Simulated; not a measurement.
## Molecular dynamics, with input and output: AlHF$_{2}$ (part 1 of 3)

AlHF$_{2}$, computed with RKS r2SCAN-D4/6-31G*.

It belongs to a series of runs on one base structure; here: dynamics from the highest image of the converged band. Figures and captions count atoms from 1; the log counts them from 0 in places.

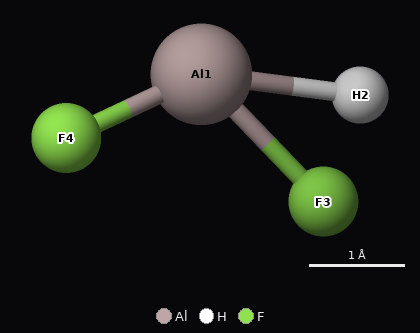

**Figure 1.** The input geometry (ball-and-stick view, seen at a tilt; atoms are numbered from 1 in the order of the input). Sticks mark near contacts. Bond lengths as drawn: Al–F 1.66 to 1.86 Å and Al–H 1.74 Å.

Input
```yaml
crystal:
  periodic: [false, false, false]
  atoms:
    - { symbol: Al, position_ang: [-0.266553, -6.0e-06, 0.430915] }
    - { symbol: H, position_ang: [1.230743, 1.0e-06, 1.321925] }
    - { symbol: F, position_ang: [1.572559, 1.0e-05, 0.147331] }
    - { symbol: F, position_ang: [-1.037149, -5.0e-06, -1.034273] }
basis:
  gaussian: { orbitals: "6-31G*" }
hamiltonian:
  xc: r2scan
  dispersion: d4
md:
  timestep: 0.5
  n_steps: 200
  ensemble: nve
  temperature: 300.0
  initial_velocities: maxwell_boltzmann
  seed: 8818
```

Run on 1 thread of Arm Neoverse V2, 24 GiB of memory available, shared host.

Launched with:
```bash
dft run input.yaml --threads 1 --pin off --max-ram 2048MiB --backend cpu --events-out ev --progress --plain --runs-dir out
```

The program's output
```
Engine: dft, aarch64-unknown-linux-gnu
Functional definition: r2SCAN
  parameter k0 = 0.174
  parameter k1 = 0.065
  parameter a1 = 4.9479
  exchange = r2scan_x(k0 = k0, k1 = k1, a1 = a1)
  correlation = r2scan_c
504 factors; their error is unknown
mean field evaluation 1: about -12040.9160 eV, gradient 4.4e1 eV
mean field evaluation 2: about -12025.2500 eV, gradient 1.1e2 eV
mean field evaluation 4: about -12043.9347 eV, gradient 3.8e0 eV
mean field evaluation 8: about -12043.9717 eV, gradient 1.1e-2 eV
mean field evaluation 16: about -12043.9510 eV, gradient 2.6e-5 eV
mean field -12043.95102372 eV, -442.6070364385 hartree, gradient 2.6e-5 eV, S^2 0.000000; 0 other end points of the search recorded, 0 dependent functions left out
the calculation of the forces begins
reference -12043.95103580 eV, -442.6070368825 hartree; 16, 16 occupied and 35, 35 virtual orbitals, 504 factors
md step     0: t =     0.00 fs  T =   300.0 K  F+E_penalty+E_count = -12043.96001404 eV  E_kin = 0.077556 eV  conserved = -12043.88245804 eV  (27 SCF iters)
these checks for a lower state are left out or cut short: starts, cluster_reference, orbital_swaps, neighbouring_geometries, increment
504 factors; their error is unknown
mean field -12043.95085097 eV, -442.6070300900 hartree, gradient 2.0e-5 eV, S^2 0.000000; 0 other end points of the search recorded, 0 dependent functions left out
the calculation of the forces begins
reference -12043.95086304 eV, -442.6070305336 hartree; 16, 16 occupied and 35, 35 virtual orbitals, 504 factors
md step     1: t =     0.50 fs  T =   299.3 K  F+E_penalty+E_count = -12043.95982293 eV  E_kin = 0.077367 eV  conserved = -12043.88245629 eV  (28 SCF iters)
[... from here on the SCF iterations and repeated set-up lines of each step are left out, up to the last step ...]
md step     2: t =     1.00 fs  T =   297.1 K  F+E_penalty+E_count = -12043.95925265 eV  E_kin = 0.076802 eV  conserved = -12043.88245055 eV  (28 SCF iters)
md step     3: t =     1.50 fs  T =   293.8 K  F+E_penalty+E_count = -12043.95839534 eV  E_kin = 0.075954 eV  conserved = -12043.88244132 eV  (28 SCF iters)
md step     4: t =     2.00 fs  T =   290.0 K  F+E_penalty+E_count = -12043.95739833 eV  E_kin = 0.074969 eV  conserved = -12043.88242948 eV  (28 SCF iters)
md step     5: t =     2.50 fs  T =   286.4 K  F+E_penalty+E_count = -12043.95645040 eV  E_kin = 0.074034 eV  conserved = -12043.88241625 eV  (27 SCF iters)
md step     6: t =     3.00 fs  T =   283.8 K  F+E_penalty+E_count = -12043.95576292 eV  E_kin = 0.073360 eV  conserved = -12043.88240299 eV  (28 SCF iters)
md step     7: t =     3.50 fs  T =   283.0 K  F+E_penalty+E_count = -12043.95554816 eV  E_kin = 0.073157 eV  conserved = -12043.88239113 eV  (28 SCF iters)
md step     8: t =     4.00 fs  T =   284.8 K  F+E_penalty+E_count = -12043.95599743 eV  E_kin = 0.073616 eV  conserved = -12043.88238189 eV  (28 SCF iters)
md step     9: t =     4.50 fs  T =   289.7 K  F+E_penalty+E_count = -12043.95726199 eV  E_kin = 0.074886 eV  conserved = -12043.88237612 eV  (28 SCF iters)
md step    10: t =     5.00 fs  T =   298.1 K  F+E_penalty+E_count = -12043.95943976 eV  E_kin = 0.077066 eV  conserved = -12043.88237418 eV  (28 SCF iters)
md step    11: t =     5.50 fs  T =   310.2 K  F+E_penalty+E_count = -12043.96256983 eV  E_kin = 0.080194 eV  conserved = -12043.88237585 eV  (28 SCF iters)
md step    12: t =     6.00 fs  T =   325.9 K  F+E_penalty+E_count = -12043.96663553 eV  E_kin = 0.084255 eV  conserved = -12043.88238037 eV  (28 SCF iters)
md step    13: t =     6.50 fs  T =   345.0 K  F+E_penalty+E_count = -12043.97157589 eV  E_kin = 0.089189 eV  conserved = -12043.88238670 eV  (28 SCF iters)
md step    14: t =     7.00 fs  T =   367.1 K  F+E_penalty+E_count = -12043.97730252 eV  E_kin = 0.094909 eV  conserved = -12043.88239318 eV  (28 SCF iters)
md step    15: t =     7.50 fs  T =   391.9 K  F+E_penalty+E_count = -12043.98372207 eV  E_kin = 0.101323 eV  conserved = -12043.88239899 eV  (28 SCF iters)
md step    16: t =     8.00 fs  T =   419.1 K  F+E_penalty+E_count = -12043.99075564 eV  E_kin = 0.108353 eV  conserved = -12043.88240267 eV  (28 SCF iters)
md step    17: t =     8.50 fs  T =   448.5 K  F+E_penalty+E_count = -12043.99835777 eV  E_kin = 0.115954 eV  conserved = -12043.88240373 eV  (29 SCF iters)
md step    18: t =     9.00 fs  T =   480.1 K  F+E_penalty+E_count = -12044.00652658 eV  E_kin = 0.124125 eV  conserved = -12043.88240192 eV  (29 SCF iters)
md step    19: t =     9.50 fs  T =   514.1 K  F+E_penalty+E_count = -12044.01530667 eV  E_kin = 0.132909 eV  conserved = -12043.88239763 eV  (26 SCF iters)
md step    20: t =    10.00 fs  T =   550.8 K  F+E_penalty+E_count = -12044.02478145 eV  E_kin = 0.142389 eV  conserved = -12043.88239230 eV  (29 SCF iters)
md step    21: t =    10.50 fs  T =   590.5 K  F+E_penalty+E_count = -12044.03505265 eV  E_kin = 0.152665 eV  conserved = -12043.88238814 eV  (29 SCF iters)
md step    22: t =    11.00 fs  T =   633.7 K  F+E_penalty+E_count = -12044.04620834 eV  E_kin = 0.163821 eV  conserved = -12043.88238770 eV  (29 SCF iters)
md step    23: t =    11.50 fs  T =   680.4 K  F+E_penalty+E_count = -12044.05828259 eV  E_kin = 0.175889 eV  conserved = -12043.88239394 eV  (28 SCF iters)
md step    24: t =    12.00 fs  T =   730.3 K  F+E_penalty+E_count = -12044.07121078 eV  E_kin = 0.188801 eV  conserved = -12043.88240947 eV  (29 SCF iters)
md step    25: t =    12.50 fs  T =   782.7 K  F+E_penalty+E_count = -12044.08479164 eV  E_kin = 0.202356 eV  conserved = -12043.88243535 eV  (29 SCF iters)
md step    26: t =    13.00 fs  T =   836.3 K  F+E_penalty+E_count = -12044.09867247 eV  E_kin = 0.216203 eV  conserved = -12043.88246986 eV  (29 SCF iters)
md step    27: t =    13.50 fs  T =   889.2 K  F+E_penalty+E_count = -12044.11237768 eV  E_kin = 0.229870 eV  conserved = -12043.88250723 eV  (29 SCF iters)
md step    28: t =    14.00 fs  T =   939.4 K  F+E_penalty+E_count = -12044.12539961 eV  E_kin = 0.242863 eV  conserved = -12043.88253670 eV  (31 SCF iters)
md step    29: t =    14.50 fs  T =   985.7 K  F+E_penalty+E_count = -12044.13735568 eV  E_kin = 0.254810 eV  conserved = -12043.88254532 eV  (30 SCF iters)
md step    30: t =    15.00 fs  T =  1027.6 K  F+E_penalty+E_count = -12044.14817263 eV  E_kin = 0.265648 eV  conserved = -12043.88252446 eV  (30 SCF iters)
md step    31: t =    15.50 fs  T =  1066.6 K  F+E_penalty+E_count = -12044.15820543 eV  E_kin = 0.275728 eV  conserved = -12043.88247718 eV  (30 SCF iters)
md step    32: t =    16.00 fs  T =  1105.3 K  F+E_penalty+E_count = -12044.16817611 eV  E_kin = 0.285753 eV  conserved = -12043.88242359 eV  (30 SCF iters)
md step    33: t =    16.50 fs  T =  1146.8 K  F+E_penalty+E_count = -12044.17886991 eV  E_kin = 0.296475 eV  conserved = -12043.88239502 eV  (30 SCF iters)
md step    34: t =    17.00 fs  T =  1192.4 K  F+E_penalty+E_count = -12044.19068410 eV  E_kin = 0.308268 eV  conserved = -12043.88241640 eV  (30 SCF iters)
md step    35: t =    17.50 fs  T =  1240.9 K  F+E_penalty+E_count = -12044.20328671 eV  E_kin = 0.320800 eV  conserved = -12043.88248718 eV  (30 SCF iters)
md step    36: t =    18.00 fs  T =  1288.4 K  F+E_penalty+E_count = -12044.21564420 eV  E_kin = 0.333065 eV  conserved = -12043.88257910 eV  (29 SCF iters)
md step    37: t =    18.50 fs  T =  1329.9 K  F+E_penalty+E_count = -12044.22645218 eV  E_kin = 0.343801 eV  conserved = -12043.88265119 eV  (27 SCF iters)
md step    38: t =    19.00 fs  T =  1361.9 K  F+E_penalty+E_count = -12044.23474186 eV  E_kin = 0.352069 eV  conserved = -12043.88267301 eV  (30 SCF iters)
md step    39: t =    19.50 fs  T =  1383.6 K  F+E_penalty+E_count = -12044.24032966 eV  E_kin = 0.357692 eV  conserved = -12043.88263789 eV  (29 SCF iters)
md step    40: t =    20.00 fs  T =  1397.8 K  F+E_penalty+E_count = -12044.24390912 eV  E_kin = 0.361347 eV  conserved = -12043.88256174 eV  (29 SCF iters)
md step    41: t =    20.50 fs  T =  1409.3 K  F+E_penalty+E_count = -12044.24679552 eV  E_kin = 0.364322 eV  conserved = -12043.88247336 eV  (29 SCF iters)
md step    42: t =    21.00 fs  T =  1423.7 K  F+E_penalty+E_count = -12044.25046912 eV  E_kin = 0.368066 eV  conserved = -12043.88240296 eV  (29 SCF iters)
md step    43: t =    21.50 fs  T =  1445.6 K  F+E_penalty+E_count = -12044.25609031 eV  E_kin = 0.373716 eV  conserved = -12043.88237461 eV  (30 SCF iters)
md step    44: t =    22.00 fs  T =  1476.5 K  F+E_penalty+E_count = -12044.26411692 eV  E_kin = 0.381716 eV  conserved = -12043.88240049 eV  (29 SCF iters)
md step    45: t =    22.50 fs  T =  1514.9 K  F+E_penalty+E_count = -12044.27411265 eV  E_kin = 0.391635 eV  conserved = -12043.88247750 eV  (29 SCF iters)
md step    46: t =    23.00 fs  T =  1555.9 K  F+E_penalty+E_count = -12044.28480899 eV  E_kin = 0.402225 eV  conserved = -12043.88258375 eV  (29 SCF iters)
md step    47: t =    23.50 fs  T =  1592.9 K  F+E_penalty+E_count = -12044.29446555 eV  E_kin = 0.411786 eV  conserved = -12043.88267981 eV  (28 SCF iters)
md step    48: t =    24.00 fs  T =  1619.9 K  F+E_penalty+E_count = -12044.30150011 eV  E_kin = 0.418781 eV  conserved = -12043.88271872 eV  (28 SCF iters)
md step    49: t =    24.50 fs  T =  1634.5 K  F+E_penalty+E_count = -12044.30521645 eV  E_kin = 0.422548 eV  conserved = -12043.88266872 eV  (28 SCF iters)
md step    50: t =    25.00 fs  T =  1639.1 K  F+E_penalty+E_count = -12044.30628091 eV  E_kin = 0.423741 eV  conserved = -12043.88253990 eV  (28 SCF iters)
md step    51: t =    25.50 fs  T =  1640.7 K  F+E_penalty+E_count = -12044.30655372 eV  E_kin = 0.424160 eV  conserved = -12043.88239404 eV  (28 SCF iters)
md step    52: t =    26.00 fs  T =  1647.2 K  F+E_penalty+E_count = -12044.30815800 eV  E_kin = 0.425843 eV  conserved = -12043.88231525 eV  (27 SCF iters)
md step    53: t =    26.50 fs  T =  1662.9 K  F+E_penalty+E_count = -12044.31223854 eV  E_kin = 0.429887 eV  conserved = -12043.88235175 eV  (28 SCF iters)
md step    54: t =    27.00 fs  T =  1685.7 K  F+E_penalty+E_count = -12044.31825313 eV  E_kin = 0.435775 eV  conserved = -12043.88247843 eV  (28 SCF iters)
md step    55: t =    27.50 fs  T =  1708.7 K  F+E_penalty+E_count = -12044.32433916 eV  E_kin = 0.441724 eV  conserved = -12043.88261563 eV  (28 SCF iters)
md step    56: t =    28.00 fs  T =  1724.4 K  F+E_penalty+E_count = -12044.32848512 eV  E_kin = 0.445798 eV  conserved = -12043.88268662 eV  (26 SCF iters)
md step    57: t =    28.50 fs  T =  1729.1 K  F+E_penalty+E_count = -12044.32967668 eV  E_kin = 0.447014 eV  conserved = -12043.88266257 eV  (28 SCF iters)
md step    58: t =    29.00 fs  T =  1724.4 K  F+E_penalty+E_count = -12044.32835050 eV  E_kin = 0.445785 eV  conserved = -12043.88256544 eV  (28 SCF iters)
md step    59: t =    29.50 fs  T =  1716.0 K  F+E_penalty+E_count = -12044.32607000 eV  E_kin = 0.443625 eV  conserved = -12043.88244534 eV  (28 SCF iters)
md step    60: t =    30.00 fs  T =  1711.3 K  F+E_penalty+E_count = -12044.32475483 eV  E_kin = 0.442401 eV  conserved = -12043.88235344 eV  (28 SCF iters)
md step    61: t =    30.50 fs  T =  1715.7 K  F+E_penalty+E_count = -12044.32587324 eV  E_kin = 0.443548 eV  conserved = -12043.88232488 eV  (28 SCF iters)
md step    62: t =    31.00 fs  T =  1731.0 K  F+E_penalty+E_count = -12044.32987534 eV  E_kin = 0.447503 eV  conserved = -12043.88237219 eV  (28 SCF iters)
md step    63: t =    31.50 fs  T =  1754.3 K  F+E_penalty+E_count = -12044.33599862 eV  E_kin = 0.453517 eV  conserved = -12043.88248172 eV  (28 SCF iters)
md step    64: t =    32.00 fs  T =  1778.9 K  F+E_penalty+E_count = -12044.34249943 eV  E_kin = 0.459885 eV  conserved = -12043.88261414 eV  (28 SCF iters)
md step    65: t =    32.50 fs  T =  1797.1 K  F+E_penalty+E_count = -12044.34729489 eV  E_kin = 0.464583 eV  conserved = -12043.88271140 eV  (28 SCF iters)
md step    66: t =    33.00 fs  T =  1803.2 K  F+E_penalty+E_count = -12044.34888123 eV  E_kin = 0.466164 eV  conserved = -12043.88271758 eV  (29 SCF iters)
md step    67: t =    33.50 fs  T =  1797.0 K  F+E_penalty+E_count = -12044.34718573 eV  E_kin = 0.464573 eV  conserved = -12043.88261295 eV  (29 SCF iters)
md step    68: t =    34.00 fs  T =  1784.7 K  F+E_penalty+E_count = -12044.34383183 eV  E_kin = 0.461390 eV  conserved = -12043.88244228 eV  (29 SCF iters)
md step    69: t =    34.50 fs  T =  1775.9 K  F+E_penalty+E_count = -12044.34142195 eV  E_kin = 0.459118 eV  conserved = -12043.88230426 eV  (29 SCF iters)
md step    70: t =    35.00 fs  T =  1778.4 K  F+E_penalty+E_count = -12044.34204427 eV  E_kin = 0.459757 eV  conserved = -12043.88228773 eV  (29 SCF iters)
md step    71: t =    35.50 fs  T =  1793.1 K  F+E_penalty+E_count = -12044.34594676 eV  E_kin = 0.463544 eV  conserved = -12043.88240298 eV  (29 SCF iters)
md step    72: t =    36.00 fs  T =  1813.4 K  F+E_penalty+E_count = -12044.35138360 eV  E_kin = 0.468811 eV  conserved = -12043.88257249 eV  (29 SCF iters)
md step    73: t =    36.50 fs  T =  1829.9 K  F+E_penalty+E_count = -12044.35576391 eV  E_kin = 0.473071 eV  conserved = -12043.88269246 eV  (29 SCF iters)
md step    74: t =    37.00 fs  T =  1835.5 K  F+E_penalty+E_count = -12044.35721762 eV  E_kin = 0.474514 eV  conserved = -12043.88270325 eV  (29 SCF iters)
md step    75: t =    37.50 fs  T =  1829.3 K  F+E_penalty+E_count = -12044.35553159 eV  E_kin = 0.472918 eV  conserved = -12043.88261322 eV  (26 SCF iters)
md step    76: t =    38.00 fs  T =  1816.4 K  F+E_penalty+E_count = -12044.35206147 eV  E_kin = 0.469585 eV  conserved = -12043.88247638 eV  (29 SCF iters)
md step    77: t =    38.50 fs  T =  1804.7 K  F+E_penalty+E_count = -12044.34891842 eV  E_kin = 0.466562 eV  conserved = -12043.88235668 eV  (29 SCF iters)
md step    78: t =    39.00 fs  T =  1801.3 K  F+E_penalty+E_count = -12044.34796907 eV  E_kin = 0.465667 eV  conserved = -12043.88230224 eV  (29 SCF iters)
md step    79: t =    39.50 fs  T =  1809.3 K  F+E_penalty+E_count = -12044.35006387 eV  E_kin = 0.467730 eV  conserved = -12043.88233394 eV  (29 SCF iters)
md step    80: t =    40.00 fs  T =  1826.8 K  F+E_penalty+E_count = -12044.35470080 eV  E_kin = 0.472259 eV  conserved = -12043.88244166 eV  (29 SCF iters)
md step    81: t =    40.50 fs  T =  1847.5 K  F+E_penalty+E_count = -12044.36019528 eV  E_kin = 0.477611 eV  conserved = -12043.88258466 eV  (29 SCF iters)
md step    82: t =    41.00 fs  T =  1863.1 K  F+E_penalty+E_count = -12044.36434129 eV  E_kin = 0.481642 eV  conserved = -12043.88269923 eV  (29 SCF iters)
md step    83: t =    41.50 fs  T =  1867.2 K  F+E_penalty+E_count = -12044.36541857 eV  E_kin = 0.482698 eV  conserved = -12043.88272083 eV  (29 SCF iters)
md step    84: t =    42.00 fs  T =  1858.9 K  F+E_penalty+E_count = -12044.36317667 eV  E_kin = 0.480555 eV  conserved = -12043.88262161 eV  (29 SCF iters)
md step    85: t =    42.50 fs  T =  1844.2 K  F+E_penalty+E_count = -12044.35921492 eV  E_kin = 0.476770 eV  conserved = -12043.88244455 eV  (29 SCF iters)
md step    86: t =    43.00 fs  T =  1833.5 K  F+E_penalty+E_count = -12044.35628048 eV  E_kin = 0.473985 eV  conserved = -12043.88229513 eV  (29 SCF iters)
md step    87: t =    43.50 fs  T =  1835.0 K  F+E_penalty+E_count = -12044.35665729 eV  E_kin = 0.474384 eV  conserved = -12043.88227377 eV  (29 SCF iters)
md step    88: t =    44.00 fs  T =  1850.0 K  F+E_penalty+E_count = -12044.36066672 eV  E_kin = 0.478271 eV  conserved = -12043.88239599 eV  (29 SCF iters)
md step    89: t =    44.50 fs  T =  1871.7 K  F+E_penalty+E_count = -12044.36643839 eV  E_kin = 0.483860 eV  conserved = -12043.88257888 eV  (29 SCF iters)
md step    90: t =    45.00 fs  T =  1889.4 K  F+E_penalty+E_count = -12044.37114513 eV  E_kin = 0.488437 eV  conserved = -12043.88270848 eV  (29 SCF iters)
md step    91: t =    45.50 fs  T =  1895.4 K  F+E_penalty+E_count = -12044.37272781 eV  E_kin = 0.490008 eV  conserved = -12043.88271956 eV  (29 SCF iters)
md step    92: t =    46.00 fs  T =  1888.8 K  F+E_penalty+E_count = -12044.37092724 eV  E_kin = 0.488305 eV  conserved = -12043.88262223 eV  (29 SCF iters)
md step    93: t =    46.50 fs  T =  1874.9 K  F+E_penalty+E_count = -12044.36717871 eV  E_kin = 0.484702 eV  conserved = -12043.88247641 eV  (25 SCF iters)
md step    94: t =    47.00 fs  T =  1862.0 K  F+E_penalty+E_count = -12044.36371140 eV  E_kin = 0.481360 eV  conserved = -12043.88235163 eV  (29 SCF iters)
md step    95: t =    47.50 fs  T =  1857.3 K  F+E_penalty+E_count = -12044.36245935 eV  E_kin = 0.480160 eV  conserved = -12043.88229911 eV  (29 SCF iters)
md step    96: t =    48.00 fs  T =  1864.1 K  F+E_penalty+E_count = -12044.36424114 eV  E_kin = 0.481902 eV  conserved = -12043.88233879 eV  (29 SCF iters)
md step    97: t =    48.50 fs  T =  1879.8 K  F+E_penalty+E_count = -12044.36843255 eV  E_kin = 0.485976 eV  conserved = -12043.88245672 eV  (29 SCF iters)
md step    98: t =    49.00 fs  T =  1897.7 K  F+E_penalty+E_count = -12044.37319665 eV  E_kin = 0.490590 eV  conserved = -12043.88260628 eV  (29 SCF iters)
md step    99: t =    49.50 fs  T =  1909.0 K  F+E_penalty+E_count = -12044.37623709 eV  E_kin = 0.493519 eV  conserved = -12043.88271788 eV  (29 SCF iters)
md step   100: t =    50.00 fs  T =  1907.6 K  F+E_penalty+E_count = -12044.37588979 eV  E_kin = 0.493164 eV  conserved = -12043.88272599 eV  (29 SCF iters)
md step   101: t =    50.50 fs  T =  1893.5 K  F+E_penalty+E_count = -12044.37211942 eV  E_kin = 0.489510 eV  conserved = -12043.88260920 eV  (29 SCF iters)
md step   102: t =    51.00 fs  T =  1873.6 K  F+E_penalty+E_count = -12044.36679424 eV  E_kin = 0.484371 eV  conserved = -12043.88242335 eV  (29 SCF iters)
md step   103: t =    51.50 fs  T =  1858.7 K  F+E_penalty+E_count = -12044.36278911 eV  E_kin = 0.480505 eV  conserved = -12043.88228375 eV  (29 SCF iters)
md step   104: t =    52.00 fs  T =  1856.5 K  F+E_penalty+E_count = -12044.36223311 eV  E_kin = 0.479946 eV  conserved = -12043.88228669 eV  (29 SCF iters)
md step   105: t =    52.50 fs  T =  1867.0 K  F+E_penalty+E_count = -12044.36507653 eV  E_kin = 0.482646 eV  conserved = -12043.88243055 eV  (29 SCF iters)
md step   106: t =    53.00 fs  T =  1881.9 K  F+E_penalty+E_count = -12044.36911687 eV  E_kin = 0.486500 eV  conserved = -12043.88261685 eV  (29 SCF iters)
md step   107: t =    53.50 fs  T =  1890.5 K  F+E_penalty+E_count = -12044.37146738 eV  E_kin = 0.488737 eV  conserved = -12043.88273030 eV  (29 SCF iters)
md step   108: t =    54.00 fs  T =  1886.1 K  F+E_penalty+E_count = -12044.37030963 eV  E_kin = 0.487593 eV  conserved = -12043.88271681 eV  (29 SCF iters)
```

Time and hardware: the r2SCAN-D4/6-31G* dynamics run behind this (4 atoms in its input) needed 4.9 min of wall time on one thread of Arm Neoverse V2. The machine was shared, so the time is rough. The program was a development build.
